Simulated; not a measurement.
# Run report: LiHS, geometry relaxation (part 1 of 3)

- system: LiHS (Pnma, 12 atoms in the cell)
- method: DFT PBEsol, scalar-relativistic, plane waves, PAW, no spin polarisation

The structure was made by swapping elements on the sites of another compound; it need not be a known phase. It belongs to a series of runs on one base structure; here: HoGaNi type (Pnma, No. 62). Figures and captions count atoms from 1; the log counts them from 0 in places.

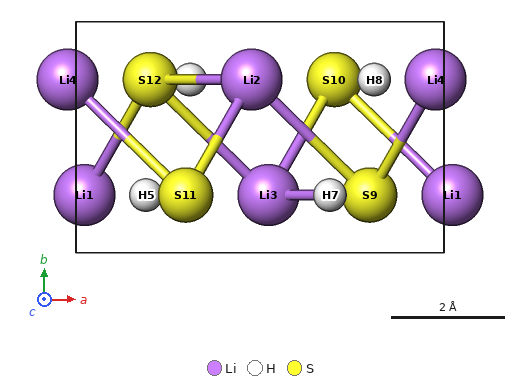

Figure 1. The starting structure (ball-and-stick view of the cell of the calculation, along the c axis; atoms are numbered from 1 in the order of the input).

Input
```yaml
crystal:
  lattice:
    - [6.5355628775, 0.0, 0.0]
    - [0.0, 4.1021188227, 0.0]
    - [0.0, 0.0, 7.0220597765]
  atoms:
    - { symbol: Li, position: [0.023, 0.25, 0.195] }
    - { symbol: Li, position: [0.477, 0.75, 0.695] }
    - { symbol: Li, position: [0.523, 0.25, 0.305] }
    - { symbol: Li, position: [0.977, 0.75, 0.805] }
    - { symbol: H, position: [0.19, 0.25, 0.573] }
    - { symbol: H, position: [0.31, 0.75, 0.073] }
    - { symbol: H, position: [0.69, 0.25, 0.927] }
    - { symbol: H, position: [0.81, 0.75, 0.427] }
    - { symbol: S, position: [0.798, 0.25, 0.589] }
    - { symbol: S, position: [0.702, 0.75, 0.089] }
    - { symbol: S, position: [0.298, 0.25, 0.911] }
    - { symbol: S, position: [0.202, 0.75, 0.411] }
basis:
  ecutwfc: 420
kpoints:
  mp_grid: { grid: [4, 4, 4] }
hamiltonian:
  xc: pbesol
scf:
  occupations: { method: gaussian, width: 0.1 }
  lower_state_search: "off"
output:
  forces: true
  stress: true
  eigenvalues: true
relax:
  adjacent_minimum: "off"
  f_tol: 0.04
  max_steps: 70
  cell: { stress_tol: 0.4 }
```

Launched with:
```bash
dft run input.yaml --threads 1 --pin off --max-ram 2560MiB --backend cpu --events-out ev --progress --plain --runs-dir out
```

Output
```
Engine: dft, x86_64-unknown-linux-gnu
Pseudopotentials: kind: paw
Pseudopotential: Li, paw, valence charge 3, recommended cutoff 420 eV (normal), Li.paw
Pseudopotential: H, paw, valence charge 1, recommended cutoff 420 eV (normal), H.paw
Pseudopotential: S, paw, valence charge 6, recommended cutoff 420 eV (normal), S.paw
Functional definition: PBEsol
  exchange = pbesol_x
  correlation = pbesol_c
Crystal: 12 atoms, lattice volume = 188.259 Å³
Basis set: ecut = 420 eV, 3667 PW (Γ), exchange–correlation on 90×60×96 points (8 copies of the dense FFT grid, shifted against one another)
Bands: 32, of which v1, the nominal top of the filled ones, is band 20 counted from 1 (19 counted from 0)
Symmetry: 8 space group operations
Space group: Pnma (ITA 62), of the structure as read, at distance tolerance 5.7e-5 Å
k-points: 27 of 64
Non-local potential: Li, projectors of the file, l = 0: 3, l = 1: 2, l = 2: 1
Non-local potential: H, projectors of the file, l = 0: 2, l = 1: 1
Non-local potential: S, projectors of the file, l = 0: 2, l = 1: 2, l = 2: 2
PAW form: soft (Blöchl's): semilocal exchange-correlation on the pseudo side does not see the compensation charge
PAW frozen core: S, regenerated for the run's functional, and the local potential with it (the file was generated under x = pbe(κ = 0.804, μ = 0.2195149727645171), c = pbe(β = 0.06672455060314922))
PAW one-centre angular grid: Li, 110 points (default); XC on 64 Gauss nodes
PAW one-centre angular grid: H, 110 points (default); XC on 64 Gauss nodes
PAW one-centre angular grid: S, 110 points (default); XC on 64 Gauss nodes
Initial density: superposition of atomic densities (neutral atoms: chi_scale 0, normalization atom), corrected by the library's trained network
Initial wavefunctions: pseudopotential atomic-orbital guess
Functional: x = pbesol(κ = 0.804, μ = 0.12345679012345678), c = pbesol(β = 0.046)
SCF iter   1: F=—  HF=-4413.866182 eV  |F-HF|=—  |Δ(HF+E_count)|=         —  Δρ=5.93e-3  dr2=6.32e-2  ethr=1.77e-3  ⟨swp⟩=6.9  Hψ=4063  notcnv=0  defer=25
preconditioner: auto → Resta (q_TF=auto, 2.108 Å⁻¹)  ε∞=4.0  [insulator: Δε(μ)=0.372 eV  Ē_g=8.876 eV  σ=0.100 eV  W_gap=0.61  n_scr=34 (ndim 8)  ℏωp=15.3 eV  f_vac=0.000  D(μ)=0.63/eV (n_scr^D=0)  ε∞_Penn≈4.0]
SCF iter   2: F=—  HF=-4413.855207 eV  |F-HF|=—  |Δ(HF+E_count)|=   1.10e-2  Δρ=3.15e-3  dr2=1.73e-2  ethr=1.58e-4  ⟨swp⟩=1.0  Hψ=1080  notcnv=0  defer=41
SCF iter   3: F=—  HF=-4413.852607 eV  |F-HF|=—  |Δ(HF+E_count)|=   2.60e-3  Δρ=4.77e-4  dr2=4.46e-4  ethr=4.32e-5  ⟨swp⟩=1.0  Hψ=657  notcnv=0  defer=41
SCF iter   4: F=—  HF=-4413.852593 eV  |F-HF|=—  |Δ(HF+E_count)|=   1.43e-5  Δρ=6.18e-5  dr2=9.98e-6  ethr=1.12e-6  ⟨swp⟩=2.8  Hψ=983  notcnv=0  defer=41
SCF iter   5: F=—  HF=-4413.852527 eV  |F-HF|=—  |Δ(HF+E_count)|=   6.56e-5  Δρ=1.79e-5  dr2=1.20e-6  ethr=2.50e-8  ⟨swp⟩=2.0  Hψ=1116  notcnv=0  defer=41
SCF iter   6: F=-4413.852527 eV  HF=-4413.852527 eV  |F-HF|=1.90e-8  |Δ(HF+E_count)|=   2.77e-8  Δρ=4.21e-6  dr2=6.21e-8  ethr=2.50e-10  ⟨swp⟩=8.0  Hψ=4173  notcnv=0
SCF 1 converged in 6 iterations: F = -4413.852527 eV  dr2 = 6.21e-8
  greatest PAW one-centre occupation: 0.999 electrons in one spin orbital (limit 2), on the Li atom at site 3 (counted from 0), in its partial waves of l = 0
relax step   1: F+E_penalty+E_count = -4413.85252725 eV  Δ(F+E_penalty+E_count) = +0.000e0 eV  max|allowed force component| = 4.913e-1 eV/Å  Δτ_max = 0.0000 Å  P = -11.127 GPa  Ω = 188.259 Å³  (6 SCF iters, dr2 threshold 1.00e-7 eV, accepted)
Crystal: 12 atoms, lattice volume = 168.881 Å³
Basis set: ecut = 420 eV, 3307 PW (Γ), exchange–correlation on 90×60×96 points (8 copies of the dense FFT grid, shifted against one another)
Initial density: handed on by an earlier stage of this run
Initial wavefunctions: those handed on with the density
iter 1 solved again at ethr=1.38e-4 eV; its pass at ethr=3.10e-3 eV (dr2=5.53e-2 eV) is discarded
SCF iter   1: F=—  HF=-4415.532093 eV  |F-HF|=—  |Δ(HF+E_count)|=         —  Δρ=4.48e-3  dr2=5.43e-2  ethr=1.38e-4  ⟨swp⟩=1.7  Hψ=4232  notcnv=0
preconditioner: auto → Resta (q_TF=auto, 2.146 Å⁻¹)  ε∞=4.0  [insulator: Δε(μ)=0.154 eV  Ē_g=9.377 eV  σ=0.100 eV  W_gap=0.72  n_scr=34 (ndim 8)  ℏωp=16.2 eV  f_vac=0.000  D(μ)=0.28/eV (n_scr^D=0)  ε∞_Penn≈4.0]
SCF iter   2: F=—  HF=-4415.519258 eV  |F-HF|=—  |Δ(HF+E_count)|=   1.28e-2  Δρ=2.44e-3  dr2=1.64e-2  ethr=1.36e-4  ⟨swp⟩=1.0  Hψ=864  notcnv=0
SCF iter   3: F=—  HF=-4415.514412 eV  |F-HF|=—  |Δ(HF+E_count)|=   4.85e-3  Δρ=2.70e-4  dr2=1.21e-4  ethr=4.11e-5  ⟨swp⟩=2.3  Hψ=1286  notcnv=0
SCF iter   4: F=—  HF=-4415.514432 eV  |F-HF|=—  |Δ(HF+E_count)|=   2.02e-5  Δρ=6.10e-5  dr2=7.58e-6  ethr=3.03e-7  ⟨swp⟩=2.0  Hψ=1364  notcnv=0
iter 5 did not close the SCF: its close was put off for the readings that it lacked (scf_convergence_deferred on its scf_iter line)
SCF iter   5: F=-4415.514434 eV  HF=-4415.514434 eV  |F-HF|=3.09e-8  |Δ(HF+E_count)|=   1.94e-6  Δρ=8.68e-6  dr2=1.13e-7  ethr=1.89e-8  ⟨swp⟩=2.0  Hψ=1405  notcnv=0
SCF iter   6: F=-4415.514434 eV  HF=-4415.514434 eV  |F-HF|=1.51e-9  |Δ(HF+E_count)|=   5.11e-8  Δρ=1.42e-6  dr2=3.33e-9  ethr=2.84e-10  ⟨swp⟩=2.7  Hψ=2904  notcnv=0
SCF 2 converged in 6 iterations: F = -4415.514434 eV  dr2 = 3.33e-9
relax step   2: F+E_penalty+E_count = -4415.51443427 eV  Δ(F+E_penalty+E_count) = -1.662e0 eV  max|allowed force component| = 5.492e-1 eV/Å  Δτ_max = 0.0482 Å  P = -10.208 GPa  Ω = 168.881 Å³  energy of the carried Pulay correction = +3.238e-3 eV  (6 SCF iters, dr2 threshold 1.20e-6 eV, accepted)
Crystal: 12 atoms, lattice volume = 154.336 Å³
Basis set: ecut = 420 eV, 3021 PW (Γ), exchange–correlation on 90×60×96 points (8 copies of the dense FFT grid, shifted against one another)
iter 1 solved again at ethr=9.34e-5 eV; its pass at ethr=3.10e-3 eV (dr2=3.74e-2 eV) is discarded
SCF iter   1: F=—  HF=-4417.000206 eV  |F-HF|=—  |Δ(HF+E_count)|=         —  Δρ=4.56e-3  dr2=3.63e-2  ethr=9.34e-5  ⟨swp⟩=1.9  Hψ=4444  notcnv=0
preconditioner: auto → Resta (q_TF=auto, 2.178 Å⁻¹)  ε∞=3.9  [insulator: Δε(μ)=0.238 eV  Ē_g=9.881 eV  σ=0.100 eV  W_gap=0.90  n_scr=26 (ndim 8)  ℏωp=16.9 eV  f_vac=0.000  D(μ)=0.14/eV (n_scr^D=0)  ε∞_Penn≈3.9]
SCF iter   2: F=—  HF=-4416.992601 eV  |F-HF|=—  |Δ(HF+E_count)|=   7.60e-3  Δρ=2.48e-3  dr2=1.04e-2  ethr=9.07e-5  ⟨swp⟩=1.0  Hψ=864  notcnv=0
SCF iter   3: F=—  HF=-4416.990456 eV  |F-HF|=—  |Δ(HF+E_count)|=   2.15e-3  Δρ=3.30e-4  dr2=2.11e-4  ethr=2.60e-5  ⟨swp⟩=2.4  Hψ=1259  notcnv=0
SCF iter   4: F=—  HF=-4416.990513 eV  |F-HF|=—  |Δ(HF+E_count)|=   5.71e-5  Δρ=1.01e-4  dr2=1.50e-5  ethr=5.28e-7  ⟨swp⟩=2.1  Hψ=1353  notcnv=0
SCF iter   5: F=-4416.990515 eV  HF=-4416.990515 eV  |F-HF|=2.93e-7  |Δ(HF+E_count)|=   2.44e-6  Δρ=2.28e-5  dr2=6.93e-7  ethr=3.00e-9  ⟨swp⟩=6.6  Hψ=3997  notcnv=0
SCF 3 converged in 5 iterations: F = -4416.990515 eV  dr2 = 6.93e-7
relax step   3: F+E_penalty+E_count = -4416.99051549 eV  Δ(F+E_penalty+E_count) = -1.476e0 eV  max|allowed force component| = 5.295e-1 eV/Å  Δτ_max = 0.0576 Å  P = -8.571 GPa  Ω = 154.336 Å³  energy of the carried Pulay correction = +5.910e-3 eV  (5 SCF iters, dr2 threshold 1.20e-6 eV, accepted)
Crystal: 12 atoms, lattice volume = 142.235 Å³
Basis set: ecut = 420 eV, 2771 PW (Γ), exchange–correlation on 90×60×96 points (8 copies of the dense FFT grid, shifted against one another)
iter 1 solved again at ethr=6.66e-5 eV; its pass at ethr=3.10e-3 eV (dr2=2.67e-2 eV) is discarded
SCF iter   1: F=—  HF=-4418.385406 eV  |F-HF|=—  |Δ(HF+E_count)|=         —  Δρ=4.84e-3  dr2=2.63e-2  ethr=6.66e-5  ⟨swp⟩=2.6  Hψ=4997  notcnv=0
preconditioner: auto → Resta (q_TF=auto, 2.208 Å⁻¹)  ε∞=3.9  [insulator: Δε(μ)=0.675 eV  Ē_g=10.396 eV  σ=0.100 eV  W_gap=1.00  n_scr=26 (ndim 8)  ℏωp=17.6 eV  f_vac=0.000  D(μ)=0.00/eV (n_scr^D=0)  ε∞_Penn≈3.9]
SCF iter   2: F=—  HF=-4418.381799 eV  |F-HF|=—  |Δ(HF+E_count)|=   3.61e-3  Δρ=2.64e-3  dr2=7.93e-3  ethr=6.57e-5  ⟨swp⟩=1.0  Hψ=864  notcnv=0
SCF iter   3: F=—  HF=-4418.380853 eV  |F-HF|=—  |Δ(HF+E_count)|=   9.45e-4  Δρ=2.52e-4  dr2=1.04e-4  ethr=1.98e-5  ⟨swp⟩=1.6  Hψ=1026  notcnv=0
SCF iter   4: F=—  HF=-4418.380882 eV  |F-HF|=—  |Δ(HF+E_count)|=   2.85e-5  Δρ=6.11e-5  dr2=4.16e-6  ethr=2.59e-7  ⟨swp⟩=2.2  Hψ=1314  notcnv=0
SCF iter   5: F=-4418.380883 eV  HF=-4418.380883 eV  |F-HF|=3.14e-8  |Δ(HF+E_count)|=   1.31e-6  Δρ=1.54e-5  dr2=3.10e-7  ethr=3.00e-9  ⟨swp⟩=6.4  Hψ=3923  notcnv=0
SCF 4 converged in 5 iterations: F = -4418.380883 eV  dr2 = 3.10e-7
relax step   4: F+E_penalty+E_count = -4418.38088307 eV  Δ(F+E_penalty+E_count) = -1.390e0 eV  max|allowed force component| = 8.364e-1 eV/Å  Δτ_max = 0.0618 Å  P = -5.699 GPa  Ω = 142.235 Å³  energy of the carried Pulay correction = +8.313e-3 eV  (5 SCF iters, dr2 threshold 1.20e-6 eV, accepted)
Crystal: 12 atoms, lattice volume = 132.970 Å³
Basis set: ecut = 420 eV, 2619 PW (Γ), exchange–correlation on 90×60×96 points (8 copies of the dense FFT grid, shifted against one another)
iter 1 solved again at ethr=7.04e-5 eV; its pass at ethr=3.10e-3 eV (dr2=2.82e-2 eV) is discarded
SCF iter   1: F=—  HF=-4419.559885 eV  |F-HF|=—  |Δ(HF+E_count)|=         —  Δρ=5.54e-3  dr2=2.86e-2  ethr=7.04e-5  ⟨swp⟩=2.1  Hψ=4935  notcnv=0
preconditioner: auto → Resta (q_TF=auto, 2.233 Å⁻¹)  ε∞=3.8  [insulator: Δε(μ)=1.272 eV  Ē_g=10.907 eV  σ=0.100 eV  W_gap=1.00  n_scr=26 (ndim 8)  ℏωp=18.2 eV  f_vac=0.000  D(μ)=0.00/eV (n_scr^D=0)  ε∞_Penn≈3.8]
SCF iter   2: F=—  HF=-4419.556325 eV  |F-HF|=—  |Δ(HF+E_count)|=   3.56e-3  Δρ=2.97e-3  dr2=8.36e-3  ethr=7.04e-5  ⟨swp⟩=1.0  Hψ=864  notcnv=0
SCF iter   3: F=—  HF=-4419.555467 eV  |F-HF|=—  |Δ(HF+E_count)|=   8.58e-4  Δρ=2.42e-4  dr2=7.41e-5  ethr=2.09e-5  ⟨swp⟩=2.0  Hψ=1291  notcnv=0
SCF iter   4: F=—  HF=-4419.555490 eV  |F-HF|=—  |Δ(HF+E_count)|=   2.32e-5  Δρ=6.32e-5  dr2=4.40e-6  ethr=1.85e-7  ⟨swp⟩=2.4  Hψ=1326  notcnv=0
SCF iter   5: F=-4419.555491 eV  HF=-4419.555491 eV  |F-HF|=5.54e-8  |Δ(HF+E_count)|=   6.23e-7  Δρ=9.60e-6  dr2=8.20e-8  ethr=3.00e-9  ⟨swp⟩=6.2  Hψ=3768  notcnv=0
SCF 5 converged in 5 iterations: F = -4419.555491 eV  dr2 = 8.20e-8
  greatest PAW one-centre occupation: 1.000 electrons in one spin orbital (limit 2), on the Li atom at site 3 (counted from 0), in its partial waves of l = 0
relax step   5: F+E_penalty+E_count = -4419.55549084 eV  Δ(F+E_penalty+E_count) = -1.175e0 eV  max|allowed force component| = 8.791e-1 eV/Å  Δτ_max = 0.0818 Å  P = -1.305 GPa  Ω = 132.970 Å³  energy of the carried Pulay correction = +1.028e-2 eV  (5 SCF iters, dr2 threshold 1.20e-6 eV, accepted)
Crystal: 12 atoms, lattice volume = 125.993 Å³
Basis set: ecut = 420 eV, 2455 PW (Γ), exchange–correlation on 90×60×96 points (8 copies of the dense FFT grid, shifted against one another)
iter 1 solved again at ethr=1.47e-4 eV; its pass at ethr=3.10e-3 eV (dr2=5.89e-2 eV) is discarded
SCF iter   1: F=—  HF=-4420.260384 eV  |F-HF|=—  |Δ(HF+E_count)|=         —  Δρ=7.81e-3  dr2=6.06e-2  ethr=1.47e-4  ⟨swp⟩=1.7  Hψ=5078  notcnv=0
preconditioner: auto → Resta (q_TF=auto, 2.253 Å⁻¹)  ε∞=3.7  [insulator: Δε(μ)=1.511 eV  Ē_g=11.456 eV  σ=0.100 eV  W_gap=1.00  n_scr=26 (ndim 8)  ℏωp=18.7 eV  f_vac=0.000  D(μ)=0.00/eV (n_scr^D=0)  ε∞_Penn≈3.7]
SCF iter   2: F=—  HF=-4420.248678 eV  |F-HF|=—  |Δ(HF+E_count)|=   1.17e-2  Δρ=4.01e-3  dr2=1.56e-2  ethr=1.47e-4  ⟨swp⟩=1.0  Hψ=864  notcnv=0
SCF iter   3: F=—  HF=-4420.245609 eV  |F-HF|=—  |Δ(HF+E_count)|=   3.07e-3  Δρ=3.08e-4  dr2=1.07e-4  ethr=3.91e-5  ⟨swp⟩=2.9  Hψ=1355  notcnv=0
SCF iter   4: F=—  HF=-4420.245639 eV  |F-HF|=—  |Δ(HF+E_count)|=   2.92e-5  Δρ=8.81e-5  dr2=8.27e-6  ethr=2.68e-7  ⟨swp⟩=2.9  Hψ=1401  notcnv=0
SCF iter   5: F=-4420.245642 eV  HF=-4420.245642 eV  |F-HF|=1.11e-7  |Δ(HF+E_count)|=   3.34e-6  Δρ=1.37e-5  dr2=2.29e-7  ethr=3.00e-9  ⟨swp⟩=7.2  Hψ=4083  notcnv=0
SCF 6 converged in 5 iterations: F = -4420.245642 eV  dr2 = 2.29e-7
relax step   6: F+E_penalty+E_count = -4420.24564214 eV  Δ(F+E_penalty+E_count) = -6.902e-1 eV  max|allowed force component| = 3.331e-1 eV/Å  Δτ_max = 0.1299 Å  P = +5.865 GPa  Ω = 125.993 Å³  energy of the carried Pulay correction = +1.183e-2 eV  (5 SCF iters, dr2 threshold 1.20e-6 eV, accepted)
Crystal: 12 atoms, lattice volume = 129.736 Å³
Basis set: ecut = 420 eV, 2531 PW (Γ), exchange–correlation on 90×60×96 points (8 copies of the dense FFT grid, shifted against one another)
iter 1 solved again at ethr=8.63e-5 eV; its pass at ethr=3.10e-3 eV (dr2=3.45e-2 eV) is discarded
```

The PBEsol cell relaxation behind this (12 atoms in its input) took 1.8 min of wall time on one thread of Intel Xeon at 2.7 GHz, with a peak memory of 0.49 GiB. The host was shared, so the time is rough. The program was a development build.
